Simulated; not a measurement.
# Ag2Cl: one candidate structure

Where does Ag2Cl go from the start given, Th2Ag type (I4/mcm, No. 140)?

Computed with an electronic-structure code (DFT PBE, scalar-relativistic, plane waves, PAW, unless a step's input says otherwise).

1 further run of the same task is left out (set aside as unsound or not needed).

## 1. The starting structure

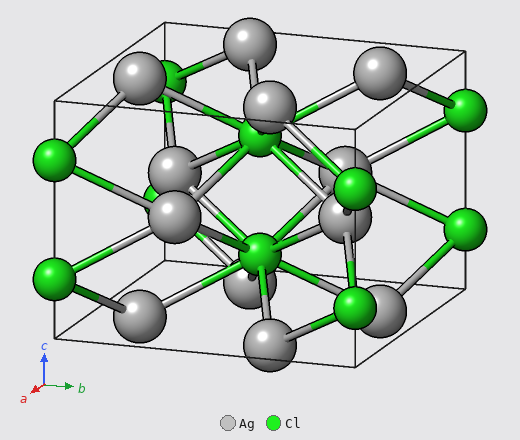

Start, viewed slightly off an axis; silver light grey, chlorine green. Atoms on the faces are drawn again on the opposite ones. The cell drawn here is the conventional one.

Structure file:

```cif
data_structure
_symmetry_space_group_name_H-M 'I4/mcm'
_symmetry_Int_Tables_number 140
_cell_length_a 7.0669
_cell_length_b 7.0669
_cell_length_c 5.4405
_cell_angle_alpha 90.000
_cell_angle_beta 90.000
_cell_angle_gamma 90.000
_cell_volume 271.70
loop_
_atom_site_label
_atom_site_type_symbol
_atom_site_symmetry_multiplicity
_atom_site_Wyckoff_symbol
_atom_site_fract_x
_atom_site_fract_y
_atom_site_fract_z
_atom_site_occupancy
Ag1 Ag 8 h 0.15850 0.65850 0.00000 1
Cl1 Cl 4 a 0.00000 0.00000 0.25000 1
```

## 2. Quick check of gap, pressure and forces

File input.yaml:

```yaml
crystal:
  lattice:
    - [-3.5334465806, 3.5334465806, 2.7202558052]
    - [3.5334465806, -3.5334465806, 2.7202558052]
    - [3.5334465806, 3.5334465806, -2.7202558052]
  atoms:
    - { symbol: Ag, position: [0.1585, 0.6585, 0.817] }
    - { symbol: Ag, position: [0.6585, 0.8415, 0.5] }
    - { symbol: Ag, position: [0.8415, 0.3415, 0.183] }
    - { symbol: Ag, position: [0.3415, 0.1585, 0.5] }
    - { symbol: Cl, position: [0.75, 0.75, 0.0] }
    - { symbol: Cl, position: [0.25, 0.25, 0.0] }
basis:
  ecutwfc: 420
kpoints:
  mp_grid: { grid: [4, 4, 4] }
hamiltonian:
  xc: pbe
scf:
  occupations: { method: gaussian, width: 0.1 }
  lower_state_search: "off"
output:
  forces: true
  stress: true
  eigenvalues: true
```

Launch:

```sh
> dft run input.yaml --threads 1 --pin off --max-ram 2560MiB --backend cpu --events-out ev --progress --plain --runs-dir out
```

What it wrote, shortened:

```text
[...]
SCF converged after 7 iterations
Free energy (F): -32519.451833 eV
[...]
E sigma→0 (E₀):  -32519.445208 eV
Entropy (-TS):   -0.013250 eV (-2.208 meV/atom)
Fermi energy:    9.708983 eV
[...]
--- Forces (eV/Å), atoms counted from 1 ---
  atom   1  Ag    -0.39538751    -0.39538751     0.00000000
  atom   2  Ag     0.39538751    -0.39538751    -0.00000000
  atom   3  Ag     0.39538751     0.39538751     0.00000000
  atom   4  Ag    -0.39538751     0.39538751    -0.00000000
  atom   5  Cl     0.00000000     0.00000000     0.00000000
  atom   6  Cl     0.00000000     0.00000000     0.00000000
[...]
--- Stress (GPa, compression-positive) ---
       -5.176334       0.000000       0.000000
        0.000000      -5.176334      -0.000000
       -0.000000       0.000000       5.191975
  P = ⅓ Tr σ = -1.7202 GPa (-17.202 kbar)
--- Band table (eV; the first three rows and the last of 13) ---
[...]
```

It took 6.8 s on 1 thread of Intel Xeon Platinum 8259CL at 2.50GHz (Skylake/Cascade Lake), shared host; peak memory 0.46 GiB.

The probe gives pressure -1.7 GPa, largest force 0.56 eV/Å, gap on this mesh none (metal). The gap decides the next run's mesh: 10×10×10 points.

[end of part 1 of 3]
